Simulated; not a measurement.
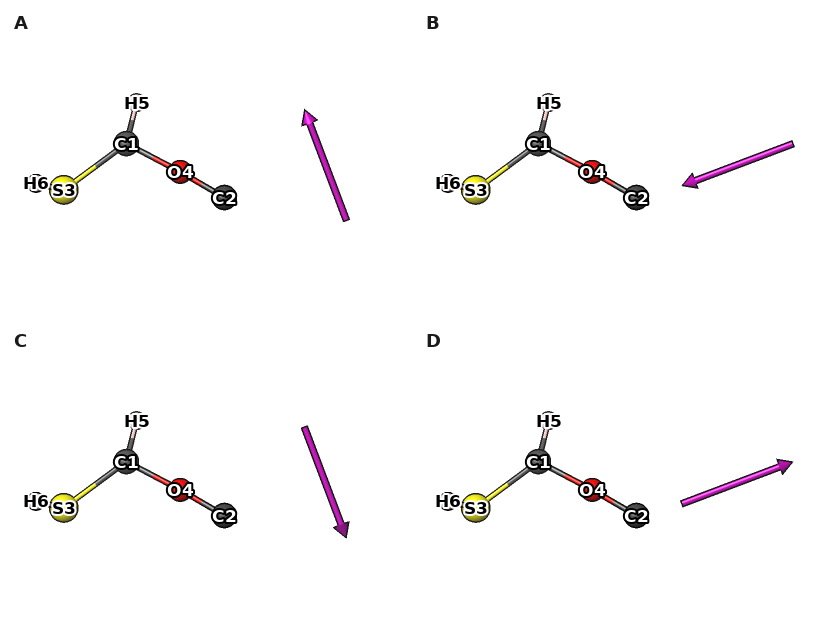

The same molecule four times, each with an arrow. The geometry was computed by an optimisation with PBE-D4/def2-SVP. No frequency run is at hand to confirm it as a minimum. Level of theory: RKS PBE-D4/def2-SVP.

> Which arrow points along the dipole moment, from the negative to the positive end?

A. The dipole moment is 0.83 D; it points from the side of C2 to the side of H5 (the outermost atoms at the two ends).

The run behind this (6 atoms in its input) needed 23 s on 2 threads of Arm Neoverse V1. The host was shared with other jobs. The program was a development build.
